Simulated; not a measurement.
# Run report: Fr, atomic calculation

System: the neutral francium atom in the configuration [Rn] 7s1 (high spin).
Method: scalar-relativistic Kohn-Sham, r2SCAN, spin-polarised, spherical densities, finite nucleus (the in-house radial solver).

## Results in brief

- outcome: converged
- total energy: −24251.3150 hartree
- kinetic energy: 27898.2234 hartree
- electron–nucleus energy: −60895.6755 hartree
- Hartree energy: 9174.5071 hartree
- exchange–correlation energy: −428.369959 hartree
- radius at density 0.001 e/bohr³: 4.92 bohr
- SCF iterations: 12
- hardware: 1 thread of Arm Neoverse V2, 23 GiB of memory available, shared host

## The input
```
Z 87
configuration [Rn] 7s1
relativity scalar-relativistic
functional r2scan,r2scan
spin polarised
nucleus finite rms 5.6951 fm
c 137.035999084
```

Energies in input and log are in hartree, lengths in bohr (the nuclear radius in fm).

The run was one of a batch that the task file lists, launched with:
```bash
python <driver script> task.json out
```

## Output
```
1s      1   1.0000       -3727.41864187
2s      1   1.0000        -683.14649313
2p      1   3.0000        -577.58449794
3s      1   1.0000        -169.00983805
3p      1   3.0000        -139.14081924
3d      1   5.0000        -110.86952086
4s      1   1.0000         -41.18473479
4p      1   3.0000         -31.36971245
4d      1   5.0000         -20.66577769
4f      1   7.0000          -9.06743766
5s      1   1.0000          -8.28554455
5p      1   3.0000          -5.39176336
5d      1   5.0000          -2.16571929
6s      1   1.0000          -1.07513859
6p      1   3.0000          -0.46594761
7s      1   1.0000          -0.08945960
1s      2   1.0000       -3727.41855083
2s      2   1.0000        -683.14644738
2p      2   3.0000        -577.58446333
3s      2   1.0000        -169.00976953
3p      2   3.0000        -139.14075283
3d      2   5.0000        -110.86945701
4s      2   1.0000         -41.18455912
4p      2   3.0000         -31.36951809
4d      2   5.0000         -20.66555800
4f      2   7.0000          -9.06722536
5s      2   1.0000          -8.28527074
5p      2   3.0000          -5.39138316
5d      2   5.0000          -2.16479890
6s      2   1.0000          -1.07424475
6p      2   3.0000          -0.46426552
7s      2   0.0000          -0.04676485
Etot -24251.315003928405
Ekin 27898.223439590758
Encl -60895.67554941993
Eh 9174.507064707337
Exc -428.36995880656906
err 7.696852814729587e-06
it 12
```

## Slater integrals of the outer shells (hartree)

| integral | value |
| --- | --- |
| F0(7s,7s) | 0.1642 |
| F0(7s,6p) | 0.2045 |
| G1(7s,6p) | 0.0182 |
| F0(7s,6s) | 0.2086 |
| G0(7s,6s) | 0.0067 |
| F0(7s,5d) | 0.2147 |
| G2(7s,5d) | 0.0058 |
| F0(6p,6p) | 0.3985 |

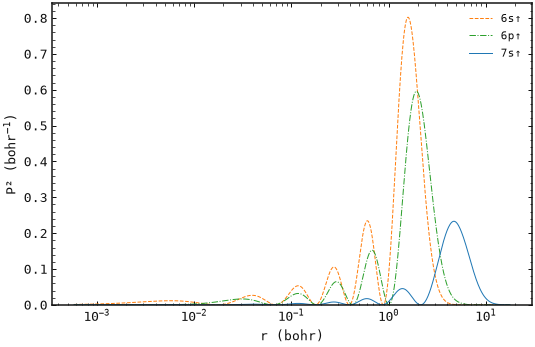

The radial probability densities P² of 6s up, 7s up and 6p up. 6s up: outer maximum at 1.59 bohr, ⟨r⟩ = 1.77 bohr, 5 nodes, eigenvalue −29.3 eV; 6p up: outer maximum at 1.94 bohr, ⟨r⟩ = 2.27 bohr, 4 nodes, eigenvalue −12.7 eV; 7s up: outer maximum at 4.69 bohr, ⟨r⟩ = 5.49 bohr, 6 nodes, eigenvalue −2.43 eV.

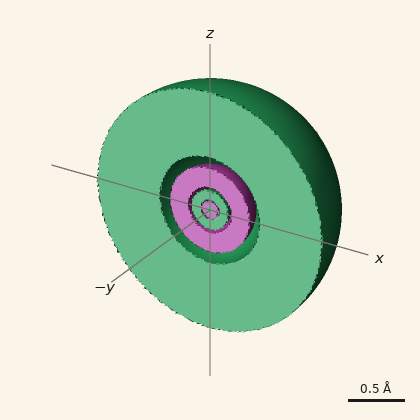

The 6s orbital of up spin. The radial function comes from the spherical calculation and is multiplied by a real spherical harmonic; the overall sign is chosen so that the largest lobe of P(r) is positive; at the scalar-relativistic level it is the large component. The surface of constant |ψ| that holds about 80 % of the electron is drawn, green where ψ is positive and pink where it is negative, with the half in front of the xz plane cut away and the cut face painted. It has no angular node and 5 radial nodes, at r = 0.0170, 0.0690, 0.177, 0.394 and 0.882 bohr. The outermost maximum of P² lies at 1.59 bohr, ⟨r⟩ = 1.77 bohr, 90 % of the charge lies within 2.55 bohr, and the eigenvalue is −29.3 eV, with 1 electron in the shell for this spin.

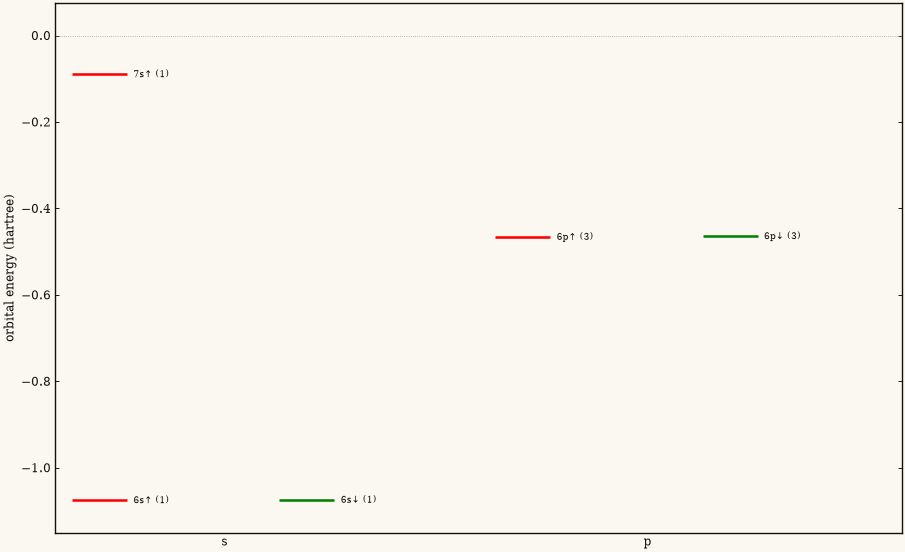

The outer levels are drawn (occupations in brackets, up spins at the left of each column and down spins at the right). The highest occupied level is 7s up at −0.0895 hartree. From the top down the occupied levels run 7s up (−0.0895 hartree), 6p down (−0.464 hartree), 6p up (−0.466 hartree), 6s down (−1.07 hartree), 6s up (−1.08 hartree). The largest exchange splitting (down less up) among the shells drawn in both spins is that of 6p, 0.00168 hartree.

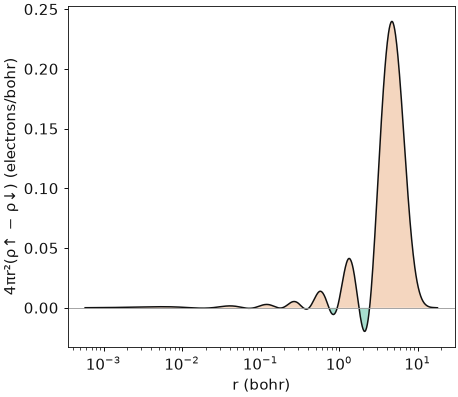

The radial spin density. The curve integrates to 1 unpaired electron, held by 7s (+1). Its largest value, 0.240 electrons/bohr, lies near r = 4.7 bohr. Regions of the opposite sign hold 0.0092 electrons in all, from the polarisation of filled shells.

Cost: the run behind this needed 0.28 s of wall time on one thread of Arm Neoverse V2. The machine was shared, so the time is rough.
